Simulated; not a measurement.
A series of calculations on CH₄B₂Cl

**1. Relaxation**

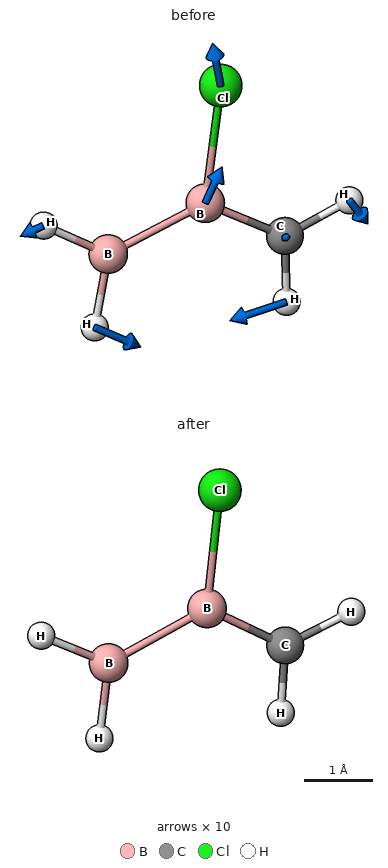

The structure of CH4B2Cl (charge −1) before (top) and after (bottom) a relaxation, at one scale. The blue arrows give the displacements, 10 times their true length.

The picture is a ball-and-stick view, seen at a tilt.

The run was meant to prepare an end point of a later path (torsion) calculation, from a guessed geometry; whether the relaxed structure still is that end point isn't judged here.

Computed with an electronic-structure code, RKS r2SCAN-D4/def2-SVPD. Set-up: no spin polarisation; force threshold 0.015 eV/Å; at most 40 steps.

> Summarise the run.

The energy falls by 0.074 eV in 4 accepted moves (5 points after the start). The largest force component goes from 0.66 to 0.0041 eV/Å. The line search rejected the trial step at point 4 of the run, counted from 0. The largest move after the best rigid fit is that of an H atom, 0.091 Å. Largest moves by element: H 0.091 Å, Cl 0.076 Å, B 0.063 Å, C 0.011 Å. Among the contacts that change: B–B 1.623 → 1.664 Å, B–H 1.194 → 1.225 Å, B–C 1.445 → 1.461 Å, B–Cl 1.907 → 1.921 Å. Bond angles that change, for instance: B–B–C 127.9° → 123.6°, C–B–Cl 113.5° → 117.5°, H–C–H 111.4° → 114.1°.

**2. Relaxation**

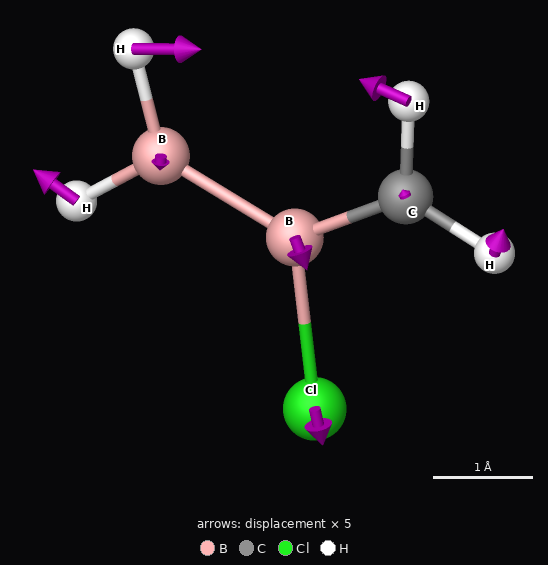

This is a relaxation of CH$_{4}$B$_{2}$Cl (charge −1). The starting structure is drawn; purple arrows show the displacements, magnified 5 times. The two geometries are superimposed by the best rigid fit.

The picture is a ball-and-stick view, seen at a tilt.

The run was meant to prepare an end point of a later path (torsion) calculation, from a guessed geometry; whether the relaxed structure still is that end point isn't judged here.

These are results of an electronic-structure code, RKS r2SCAN-D4/def2-SVPD, not measurements. (no spin polarisation; force threshold 0.015 eV/Å; at most 40 steps)

**Atoms of which element are displaced furthest, and by how much?**

Hydrogen: up to 0.15 Å, against 0.09 Å for chlorine.

**What did the optimiser do to the structure, and how much energy did it gain?**

The energy falls by 8.83 kJ/mol in 5 accepted moves (6 points after the start). The largest force component goes from 0.68 to 0.013 eV/Å. The line search rejected the trial step at point 4 of the run, counted from 0. The largest move after the best rigid fit is that of an H atom, 0.15 Å. By element the largest moves are H 0.15 Å, Cl 0.09 Å, B 0.07 Å, C 0.02 Å. Among the contacts that change: B–B 1.623 → 1.664 Å, B–H 1.192 → 1.225 Å, B–C 1.445 → 1.461 Å, B–Cl 1.907 → 1.921 Å. Among the angles between lasting bonds that change: B–B–H 126.5° → 119.5°, B–B–H 121.3° → 126.4°, B–B–C 127.9° → 123.6°. The run took 13 s on 2 threads of Intel(R) Xeon(R) 6975P-C (Granite Rapids), on a shared host, peak memory 0.18 GiB.

**3. Path**

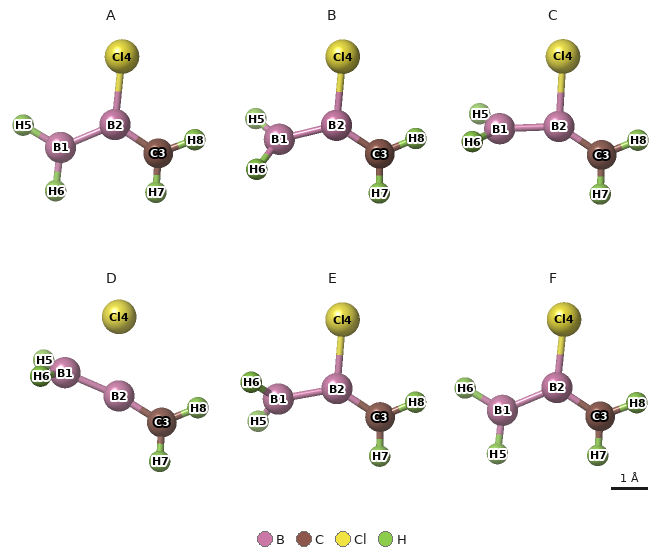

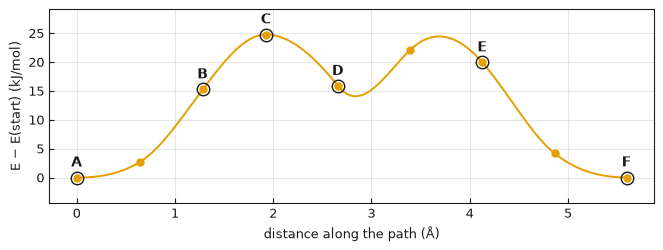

A nudged-elastic-band calculation for CH₄B₂Cl (charge −1). Images are numbered from 0 (start) to 8 (end). Frames A to F are images 0, 2, 3, 4, 6, 8. The picture is a ball-and-stick view, seen face on.

The calculation used RKS r2SCAN-D4/def2-SVPD. Settings: 7 movable images; climbing image; force threshold 0.03 eV/Å; iteration limit 60; starting path through a guess of the saddle point.

Question: What happens along the path, and what is the barrier?

Answer: The barrier is about 24.8 kJ/mol in both directions, with image 3 at the top; the ends have the same energy. The profile has 2 maxima (images 3, 5) with a dip at image 4 (+15.9 kJ/mol), so the process runs in steps. The path has more than one stage, and so few images may leave a stage unresolved. No bond forms or breaks between the ends. Bond angles that change up to the highest image, for instance: B1–B2–Cl4 118.9° → 95.7°, B1–B2–C3 123.6° → 144.3°. The band converged in 17 iterations. The largest component of the band force went from 18 to 0.022 eV/Å. The climbing image converged on the top of the path. Its vibrational analysis gives one imaginary mode (227i cm⁻¹), as a transition state must have.

The run took 3.2 min on 2 threads of Intel(R) Xeon(R) 6975P-C (Granite Rapids), on a shared host, peak memory 0.18 GiB.
